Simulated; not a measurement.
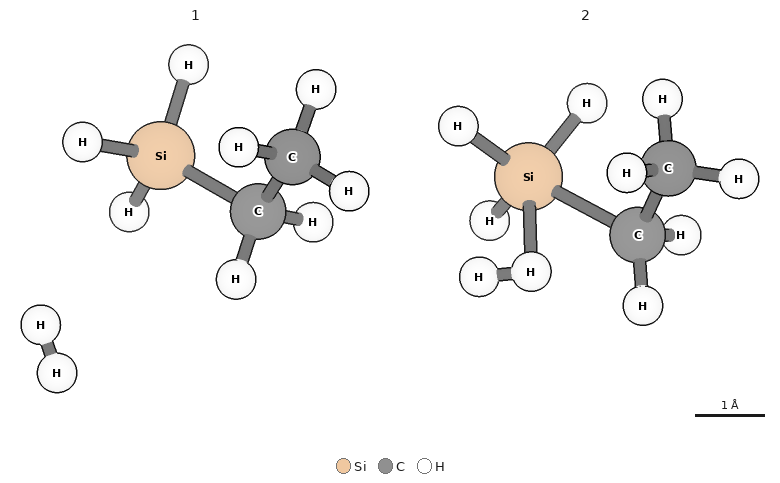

Two geometries of C₂H₁₀Si (started from a transition state, displaced along its imaginary mode), drawn at one scale. One is the start of a relaxation, the other its converged end. Style: ball-and-stick. Shown from a free direction.

These are results of RKS PBE0-D4/def2-TZVP, not measurements. (force threshold 0.005 eV/Å; at most 200 steps)

Q: Which one is relaxed?

A: Structure 1 is the relaxed one. After 28 accepted moves (36 points after the start) the energy has fallen by 203.4 kJ/mol. Largest force component: 1.5 eV/Å at the start, 0.0049 eV/Å at the end. The line search rejected the trial steps at points 10, 12, 20, 22, 27, 28, 30, 31 of the run, counted from 0. The forces were under the threshold at step 19 (counted from 0), but the run went on from there. The largest move after the best rigid fit is that of an H atom, 1.97 Å. By element the largest moves are H 1.97 Å, Si 0.47 Å, C 0.41 Å. Near-neighbour distances that change, for instance: C–H 1.654 → 3.837 Å, H–Si 1.733 → 3.848 Å, H–Si 1.856 → 3.411 Å, C–Si 2.034 → 1.876 Å. Bonds break, among them: H–Si (1.73 → 3.85 Å). Among the angles between lasting bonds that change: C–Si–H 90.2° → 110.4°, Si–C–H 127.5° → 108.1°, Si–C–H 95.8° → 108.1°.

Timing: a run of the PBE0-D4/def2-TZVP calculation behind this (13 atoms in its input) took 46 s of wall time on 4 threads of Intel Xeon Platinum 8488C. The command was `dft run in.yaml --threads 4 --pin off --events-out ev --progress --plain --max-ram 9574MiB`. The host was shared, and the program was a development build.
